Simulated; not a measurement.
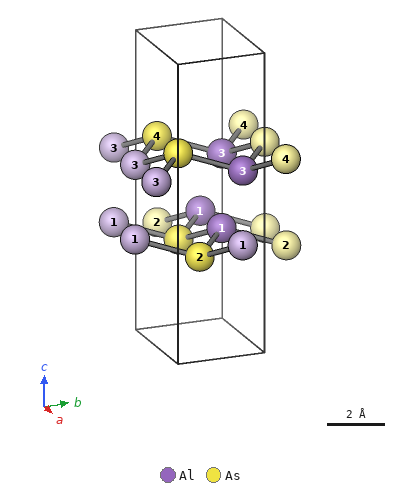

Figure 1. The input geometry (ball-and-stick view of the 2 × 1 repeat of the cell, with the vacuum cut short, seen slightly off an axis; neighbours outside the cell are drawn fainter; atoms are numbered from 1 in the order of the input). An atom can appear more than once, as a periodic image. Near neighbours in the periodic cell (some may lie outside the picture): Al has 3 As at 2.43 Å; As has 3 Al at 2.43 Å.

# Geometry relaxation, with input and output: AlAs (part 1 of 2)

AlAs (slab, 4 atoms in the cell), computed with DFT PBE+D3(BJ), scalar-relativistic, plane waves, PAW, PAW set soft_1, no spin polarisation.

The input holds or restrains some coordinates. Forces given for the steps count only the free coordinates. Figures and captions count atoms from 1; the log counts them from 0 in places.

What the program printed
```
Engine: dft, x86_64-unknown-linux-gnu
Pseudopotentials: kind: paw
Pseudopotential: Al, paw, valence charge 3, recommended cutoff 420 eV (normal), [file]
Pseudopotential: As, paw, valence charge 15, recommended cutoff 420 eV (normal), [file]
Functional definition: PBE
  parameter kappa = 0.804
  parameter beta = 0.06672455060314922
  exchange = pbe_x(kappa = kappa, mu = beta*pi^2/3)
  correlation = pbe_c(beta = beta)
Crystal: 4 atoms, lattice volume = 260.090 Å³
Basis set: ecut = 420 eV, 5125 PW (Γ), exchange–correlation on 54×54×250 points (8 copies of the dense FFT grid, shifted against one another)
Bands: 22, of which v1, the nominal top of the filled ones, is band 18 counted from 1 (17 counted from 0)
Symmetry: 2 space group operations
Space group: Cm (ITA 8), of the structure as read, at distance tolerance 6.4e-5 Å
k-points: 25 of 81 (time reversal used)
Non-local potential: Al, projectors of the file, l = 0: 2, l = 1: 2, l = 2: 1
Non-local potential: As, projectors of the file, l = 0: 2, l = 1: 2, l = 2: 3, l = 3: 1
PAW form: soft (Blöchl's): semilocal exchange-correlation on the pseudo side does not see the compensation charge
PAW one-centre angular grid: Al, 110 points (default); XC on 64 Gauss nodes
PAW one-centre angular grid: As, 590 points (default); XC on 64 Gauss nodes
Initial density: superposition of atomic densities (neutral atoms: chi_scale 0, normalization atom)
Initial wavefunctions: pseudopotential atomic-orbital guess
Functional: x = pbe(κ = 0.804, μ = 0.2195149727645171), c = pbe(β = 0.06672455060314922)
SCF iter   1: F=—  HF=-10788.644269 eV  |F-HF|=—  |Δ(HF+E_count)|=         —  Δρ=2.21e-2  dr2=2.03e0  ethr=3.10e-3  p=-0.000 e·Å  D=-9.67e-8 V/Å  ΔV_dip=0.00 eV  dr2_dipole=8.47e-9  V_vac-E_F(+/−)=5.97/5.97 eV  ⟨swp⟩=7.3  Hψ=2964  notcnv=0
efield: sawtooth ramp at fractional position 0.8256 (placed from the atoms, in the widest stretch of the axis that holds none; the zero of the levels goes with the place), width 0.0400; the density the first Hamiltonian is built on has a dipole p = -0.000 e·Å; the dipole correction subtracts the counter field D = -9.67e-8 V/Å, which shifts the + side's vacuum level by +0.00 eV against the − side's; the planar-averaged density in the ramp window peaks in size at 7.8e-8 e/Å³
preconditioner: auto → Resta (q_TF=auto, 1.962 Å⁻¹)  ε∞=2.4  [insulator: Δε(μ)=0.998 eV  Ē_g=7.743 eV  σ=0.050 eV  W_gap=1.00  n_scr=40 (ndim 8)  ℏωp=9.2 eV  f_vac=0.579  D(μ)=0.00/eV (n_scr^D=0)  ε∞_Penn≈2.4  vacuum switching on, ρ_ref=4.3e-3 e/Å³]
SCF iter   2: F=—  HF=-10788.208853 eV  |F-HF|=—  |Δ(HF+E_count)|=   4.35e-1  Δρ=1.06e-2  dr2=3.60e-1  ethr=3.10e-3  p=0.000 e·Å  D=2.33e-5 V/Å  ΔV_dip=-0.00 eV  dr2_dipole=1.58e-9  V_vac-E_F(+/−)=5.64/5.64 eV  ⟨swp⟩=3.0  Hψ=1058  notcnv=0
SCF iter   3: F=—  HF=-10788.139228 eV  |F-HF|=—  |Δ(HF+E_count)|=   6.96e-2  Δρ=3.98e-3  dr2=7.60e-2  ethr=9.99e-4  p=0.000 e·Å  D=1.14e-5 V/Å  ΔV_dip=-0.00 eV  dr2_dipole=1.02e-8  V_vac-E_F(+/−)=5.10/5.10 eV  ⟨swp⟩=3.8  Hψ=1099  notcnv=0
SCF iter   4: F=—  HF=-10788.126647 eV  |F-HF|=—  |Δ(HF+E_count)|=   1.26e-2  Δρ=9.54e-4  dr2=2.36e-3  ethr=2.11e-4  p=0.000 e·Å  D=3.81e-5 V/Å  ΔV_dip=-0.00 eV  dr2_dipole=3.92e-8  V_vac-E_F(+/−)=5.04/5.04 eV  ⟨swp⟩=3.0  Hψ=839  notcnv=0
SCF iter   5: F=—  HF=-10788.127511 eV  |F-HF|=—  |Δ(HF+E_count)|=   8.64e-4  Δρ=2.31e-4  dr2=1.42e-4  ethr=6.56e-6  p=-0.000 e·Å  D=-5.35e-5 V/Å  ΔV_dip=0.00 eV  dr2_dipole=5.24e-7  V_vac-E_F(+/−)=4.99/4.99 eV  ⟨swp⟩=2.1  Hψ=808  notcnv=0
SCF iter   6: F=—  HF=-10788.127512 eV  |F-HF|=—  |Δ(HF+E_count)|=   5.97e-7  Δρ=8.08e-5  dr2=3.13e-5  ethr=3.93e-7  p=0.000 e·Å  D=2.25e-4 V/Å  ΔV_dip=-0.00 eV  dr2_dipole=4.49e-6  V_vac-E_F(+/−)=4.98/4.98 eV  ⟨swp⟩=2.0  Hψ=1008  notcnv=0
SCF iter   7: F=—  HF=-10788.127532 eV  |F-HF|=—  |Δ(HF+E_count)|=   2.04e-5  Δρ=5.38e-5  dr2=7.95e-5  ethr=8.69e-8  p=-0.001 e·Å  D=-5.52e-4 V/Å  ΔV_dip=0.01 eV  dr2_dipole=3.34e-5  V_vac-E_F(+/−)=4.98/4.97 eV  ⟨swp⟩=2.0  Hψ=950  notcnv=0  recentre
SCF iter   8: F=—  HF=-10788.127523 eV  |F-HF|=—  |Δ(HF+E_count)|=   9.50e-6  Δρ=1.85e-5  dr2=1.25e-6  ethr=8.69e-8  p=0.000 e·Å  D=5.85e-5 V/Å  ΔV_dip=-0.00 eV  dr2_dipole=1.76e-7  V_vac-E_F(+/−)=4.98/4.98 eV  ⟨swp⟩=2.0  Hψ=607  notcnv=0
SCF iter   9: F=-10788.127523 eV  HF=-10788.127523 eV  |F-HF|=3.36e-8  |Δ(HF+E_count)|=   5.23e-7  Δρ=3.24e-6  dr2=3.22e-8  ethr=6.25e-10  p=0.000 e·Å  D=1.72e-5 V/Å  ΔV_dip=-0.00 eV  dr2_dipole=1.24e-10  V_vac-E_F(+/−)=4.97/4.97 eV  ⟨swp⟩=13.4  Hψ=4612  notcnv=0
SCF 1 converged in 9 iterations: F = -10788.127523 eV  dr2 = 3.22e-8
  Residual-converged pass: ⟨swp⟩=1.0  Hψ=650  notcnv=0  max |occ|·‖R‖ = 7.0e-9 eV (tolerance 1.0e-8 eV)  dr2=3.22e-8  dr2_onsite=4.57e-9  max |Δocc| = 4.8e-30
  greatest PAW one-centre occupation: 0.999 electrons in one spin orbital (limit 2), on the As atom at site 1 (counted from 0), in its partial waves of l = 2
relax step   1: F+E_penalty+E_count = -10788.12752331 eV  Δ(F+E_penalty+E_count) = +0.000e0 eV  max|allowed force component| = 2.146e-1 eV/Å  Δτ_max = 0.0000 Å  (9 SCF iters, dr2 threshold 2.25e-7 eV, accepted)
Initial density: handed on by an earlier stage of this run
Initial wavefunctions: those handed on with the density
iter 1 solved again at ethr=1.02e-4 eV; its pass at ethr=3.10e-3 eV (dr2=3.66e-2 eV) is discarded
SCF iter   1: F=—  HF=-10788.135183 eV  |F-HF|=—  |Δ(HF+E_count)|=         —  Δρ=3.08e-3  dr2=3.37e-2  ethr=1.02e-4  p=0.000 e·Å  D=1.81e-5 V/Å  ΔV_dip=-0.00 eV  dr2_dipole=2.41e-3  V_vac-E_F(+/−)=5.05/5.05 eV  ⟨swp⟩=1.4  Hψ=2338  notcnv=0
efield: sawtooth ramp at fractional position 0.8256 (handed on by an earlier solve), width 0.0400; the density the first Hamiltonian is built on has a dipole p = 0.000 e·Å; the dipole correction subtracts the counter field D = 1.81e-5 V/Å, which shifts the + side's vacuum level by -0.00 eV against the − side's; the planar-averaged density in the ramp window peaks in size at 6.1e-7 e/Å³
preconditioner: auto → Resta (q_TF=auto, 1.962 Å⁻¹)  ε∞=2.6  [insulator: Δε(μ)=0.658 eV  Ē_g=7.381 eV  σ=0.050 eV  W_gap=1.00  n_scr=40 (ndim 8)  ℏωp=9.2 eV  f_vac=0.586  D(μ)=0.00/eV (n_scr^D=0)  ε∞_Penn≈2.6  vacuum switching on, ρ_ref=4.0e-3 e/Å³]
SCF iter   2: F=—  HF=-10788.133087 eV  |F-HF|=—  |Δ(HF+E_count)|=   2.10e-3  Δρ=1.54e-3  dr2=1.79e-2  ethr=9.37e-5  p=-0.016 e·Å  D=-1.12e-2 V/Å  ΔV_dip=0.21 eV  dr2_dipole=6.76e-3  V_vac-E_F(+/−)=5.19/4.99 eV  ⟨swp⟩=2.7  Hψ=782  notcnv=0
SCF iter   3: F=—  HF=-10788.132693 eV  |F-HF|=—  |Δ(HF+E_count)|=   3.94e-4  Δρ=1.23e-3  dr2=1.34e-2  ethr=4.96e-5  p=0.005 e·Å  D=3.50e-3 V/Å  ΔV_dip=-0.06 eV  dr2_dipole=4.42e-3  V_vac-E_F(+/−)=5.04/5.11 eV  ⟨swp⟩=2.5  Hψ=715  notcnv=0
SCF iter   4: F=—  HF=-10788.131533 eV  |F-HF|=—  |Δ(HF+E_count)|=   1.16e-3  Δρ=4.49e-4  dr2=4.41e-4  ethr=3.73e-5  p=-0.003 e·Å  D=-2.04e-3 V/Å  ΔV_dip=0.04 eV  dr2_dipole=4.20e-6  V_vac-E_F(+/−)=5.08/5.04 eV  ⟨swp⟩=2.0  Hψ=597  notcnv=0
SCF iter   5: F=—  HF=-10788.131552 eV  |F-HF|=—  |Δ(HF+E_count)|=   1.90e-5  Δρ=1.39e-4  dr2=5.27e-5  ethr=1.23e-6  p=-0.001 e·Å  D=-1.03e-3 V/Å  ΔV_dip=0.02 eV  dr2_dipole=4.63e-7  V_vac-E_F(+/−)=5.06/5.05 eV  ⟨swp⟩=2.0  Hψ=738  notcnv=0
SCF iter   6: F=-10788.131560 eV  HF=-10788.131562 eV  |F-HF|=1.25e-6  |Δ(HF+E_count)|=   9.46e-6  Δρ=2.51e-5  dr2=2.63e-6  ethr=8.00e-9  p=-0.001 e·Å  D=-4.43e-4 V/Å  ΔV_dip=0.01 eV  dr2_dipole=2.08e-9  V_vac-E_F(+/−)=5.05/5.04 eV  ⟨swp⟩=12.6  Hψ=5113  notcnv=0
SCF 2 converged in 6 iterations: F = -10788.131560 eV  dr2 = 2.63e-6
  greatest PAW one-centre occupation: 0.999 electrons in one spin orbital (limit 2), on the As atom at site 3 (counted from 0), in its partial waves of l = 2
relax step   2: F+E_penalty+E_count = -10788.13156034 eV  Δ(F+E_penalty+E_count) = -4.037e-3 eV  max|allowed force component| = 8.104e-2 eV/Å  Δτ_max = 0.1412 Å  (6 SCF iters, dr2 threshold 2.88e-6 eV, accepted)
SCF iter   1: F=—  HF=-10788.140794 eV  |F-HF|=—  |Δ(HF+E_count)|=         —  Δρ=1.85e-3  dr2=1.55e-2  ethr=3.17e-4  p=-0.001 e·Å  D=-4.43e-4 V/Å  ΔV_dip=0.01 eV  dr2_dipole=6.99e-4  V_vac-E_F(+/−)=5.03/5.02 eV  ⟨swp⟩=4.4  Hψ=1587  notcnv=0
efield: sawtooth ramp at fractional position 0.8256 (handed on by an earlier solve), width 0.0400; the density the first Hamiltonian is built on has a dipole p = -0.001 e·Å; the dipole correction subtracts the counter field D = -4.43e-4 V/Å, which shifts the + side's vacuum level by +0.01 eV against the − side's; the planar-averaged density in the ramp window peaks in size at 3.8e-7 e/Å³
preconditioner: auto → Resta (q_TF=auto, 1.962 Å⁻¹)  ε∞=2.6  [insulator: Δε(μ)=0.657 eV  Ē_g=7.386 eV  σ=0.050 eV  W_gap=1.00  n_scr=40 (ndim 8)  ℏωp=9.2 eV  f_vac=0.593  D(μ)=0.00/eV (n_scr^D=0)  ε∞_Penn≈2.6  vacuum switching on, ρ_ref=4.0e-3 e/Å³]
SCF iter   2: F=—  HF=-10788.139123 eV  |F-HF|=—  |Δ(HF+E_count)|=   1.67e-3  Δρ=8.66e-4  dr2=5.21e-3  ethr=4.30e-5  p=0.008 e·Å  D=5.64e-3 V/Å  ΔV_dip=-0.10 eV  dr2_dipole=1.83e-3  V_vac-E_F(+/−)=4.94/5.04 eV  ⟨swp⟩=2.0  Hψ=917  notcnv=0
SCF iter   3: F=—  HF=-10788.139054 eV  |F-HF|=—  |Δ(HF+E_count)|=   6.94e-5  Δρ=6.83e-4  dr2=4.29e-3  ethr=1.45e-5  p=-0.003 e·Å  D=-2.39e-3 V/Å  ΔV_dip=0.04 eV  dr2_dipole=1.44e-3  V_vac-E_F(+/−)=5.02/4.98 eV  ⟨swp⟩=2.0  Hψ=671  notcnv=0
SCF iter   4: F=—  HF=-10788.138669 eV  |F-HF|=—  |Δ(HF+E_count)|=   3.84e-4  Δρ=3.19e-4  dr2=1.93e-4  ethr=1.19e-5  p=0.001 e·Å  D=9.65e-4 V/Å  ΔV_dip=-0.02 eV  dr2_dipole=1.90e-6  V_vac-E_F(+/−)=5.00/5.01 eV  ⟨swp⟩=1.9  Hψ=572  notcnv=0
SCF iter   5: F=—  HF=-10788.138662 eV  |F-HF|=—  |Δ(HF+E_count)|=   7.54e-6  Δρ=8.32e-5  dr2=1.69e-5  ethr=5.35e-7  p=0.000 e·Å  D=3.17e-4 V/Å  ΔV_dip=-0.01 eV  dr2_dipole=3.27e-8  V_vac-E_F(+/−)=5.01/5.02 eV  ⟨swp⟩=2.0  Hψ=731  notcnv=0
SCF iter   6: F=—  HF=-10788.138667 eV  |F-HF|=—  |Δ(HF+E_count)|=   5.60e-6  Δρ=1.69e-5  dr2=1.09e-6  ethr=4.69e-8  p=0.000 e·Å  D=3.48e-5 V/Å  ΔV_dip=-0.00 eV  dr2_dipole=8.43e-9  V_vac-E_F(+/−)=5.02/5.02 eV  ⟨swp⟩=2.8  Hψ=946  notcnv=0
SCF iter   7: F=-10788.138668 eV  HF=-10788.138668 eV  |F-HF|=6.25e-8  |Δ(HF+E_count)|=   1.08e-7  Δρ=5.19e-6  dr2=9.57e-8  ethr=1.14e-9  p=-0.000 e·Å  D=-4.26e-5 V/Å  ΔV_dip=0.00 eV  dr2_dipole=9.80e-10  V_vac-E_F(+/−)=5.02/5.02 eV  ⟨swp⟩=12.5  Hψ=5171  notcnv=0
SCF 3 converged in 7 iterations: F = -10788.138668 eV  dr2 = 9.57e-8
relax step   3: F+E_penalty+E_count = -10788.13866767 eV  Δ(F+E_penalty+E_count) = -7.107e-3 eV  max|allowed force component| = 8.867e-2 eV/Å  Δτ_max = 0.0742 Å  (7 SCF iters, dr2 threshold 4.10e-7 eV, accepted)
SCF iter   1: F=—  HF=-10788.143947 eV  |F-HF|=—  |Δ(HF+E_count)|=         —  Δρ=1.08e-3  dr2=8.34e-3  ethr=1.37e-4  p=-0.000 e·Å  D=-4.28e-5 V/Å  ΔV_dip=0.00 eV  dr2_dipole=8.65e-5  V_vac-E_F(+/−)=5.02/5.02 eV  ⟨swp⟩=3.7  Hψ=1381  notcnv=0
efield: sawtooth ramp at fractional position 0.8256 (handed on by an earlier solve), width 0.0400; the density the first Hamiltonian is built on has a dipole p = -0.000 e·Å; the dipole correction subtracts the counter field D = -4.28e-5 V/Å, which shifts the + side's vacuum level by +0.00 eV against the − side's; the planar-averaged density in the ramp window peaks in size at 3.0e-7 e/Å³
preconditioner: auto → Resta (q_TF=auto, 1.962 Å⁻¹)  ε∞=2.6  [insulator: Δε(μ)=0.663 eV  Ē_g=7.376 eV  σ=0.050 eV  W_gap=1.00  n_scr=40 (ndim 8)  ℏωp=9.2 eV  f_vac=0.594  D(μ)=0.00/eV (n_scr^D=0)  ε∞_Penn≈2.6  vacuum switching on, ρ_ref=3.9e-3 e/Å³]
SCF iter   2: F=—  HF=-10788.142736 eV  |F-HF|=—  |Δ(HF+E_count)|=   1.21e-3  Δρ=4.27e-4  dr2=1.12e-3  ethr=2.32e-5  p=0.003 e·Å  D=2.10e-3 V/Å  ΔV_dip=-0.04 eV  dr2_dipole=2.41e-4  V_vac-E_F(+/−)=4.98/5.01 eV  ⟨swp⟩=2.0  Hψ=855  notcnv=0
SCF iter   3: F=—  HF=-10788.142626 eV  |F-HF|=—  |Δ(HF+E_count)|=   1.10e-4  Δρ=3.10e-4  dr2=7.56e-4  ethr=3.11e-6  p=-0.001 e·Å  D=-9.12e-4 V/Å  ΔV_dip=0.02 eV  dr2_dipole=2.40e-4  V_vac-E_F(+/−)=5.01/5.00 eV  ⟨swp⟩=2.0  Hψ=665  notcnv=0
SCF iter   4: F=—  HF=-10788.142586 eV  |F-HF|=—  |Δ(HF+E_count)|=   4.06e-5  Δρ=1.72e-4  dr2=8.76e-5  ethr=2.10e-6  p=0.001 e·Å  D=6.97e-4 V/Å  ΔV_dip=-0.01 eV  dr2_dipole=9.81e-6  V_vac-E_F(+/−)=5.00/5.02 eV  ⟨swp⟩=1.9  Hψ=582  notcnv=0
SCF iter   5: F=—  HF=-10788.142599 eV  |F-HF|=—  |Δ(HF+E_count)|=   1.37e-5  Δρ=8.60e-5  dr2=1.85e-5  ethr=2.43e-7  p=0.001 e·Å  D=3.71e-4 V/Å  ΔV_dip=-0.01 eV  dr2_dipole=1.18e-6  V_vac-E_F(+/−)=5.01/5.02 eV  ⟨swp⟩=2.2  Hψ=686  notcnv=0
SCF iter   6: F=—  HF=-10788.142605 eV  |F-HF|=—  |Δ(HF+E_count)|=   5.96e-6  Δρ=2.37e-5  dr2=1.62e-6  ethr=5.15e-8  p=0.000 e·Å  D=1.96e-4 V/Å  ΔV_dip=-0.00 eV  dr2_dipole=1.15e-7  V_vac-E_F(+/−)=5.01/5.02 eV  ⟨swp⟩=2.2  Hψ=823  notcnv=0
SCF iter   7: F=-10788.142606 eV  HF=-10788.142606 eV  |F-HF|=3.98e-8  |Δ(HF+E_count)|=   7.93e-7  Δρ=3.80e-6  dr2=5.04e-8  ethr=3.11e-9  p=0.000 e·Å  D=1.24e-4 V/Å  ΔV_dip=-0.00 eV  dr2_dipole=3.37e-9  V_vac-E_F(+/−)=5.01/5.02 eV  ⟨swp⟩=12.6  Hψ=4517  notcnv=0
SCF 4 converged in 7 iterations: F = -10788.142606 eV  dr2 = 5.04e-8
  Residual-converged pass: ⟨swp⟩=1.0  Hψ=650  notcnv=0  max |occ|·‖R‖ = 7.0e-9 eV (tolerance 1.0e-8 eV)  dr2=5.04e-8  dr2_onsite=1.75e-9  max |Δocc| = 2.9e-30
relax step   4: F+E_penalty+E_count = -10788.14260613 eV  Δ(F+E_penalty+E_count) = -3.938e-3 eV  max|allowed force component| = 3.250e-2 eV/Å  Δτ_max = 0.0460 Å  (7 SCF iters, dr2 threshold 1.12e-6 eV, accepted)
```

The PBE+D3(BJ) relaxation behind this (4 atoms in its input) needed 55 s of wall time on one thread of Intel Xeon Platinum 8488C (Sapphire Rapids), with a peak memory of 0.5 GiB. Command: `dft run input.yaml --threads 1 --pin off --max-ram 3072MiB --backend cpu --events-out ev --progress --plain --runs-dir out`. The host was shared, and the program was a development build.
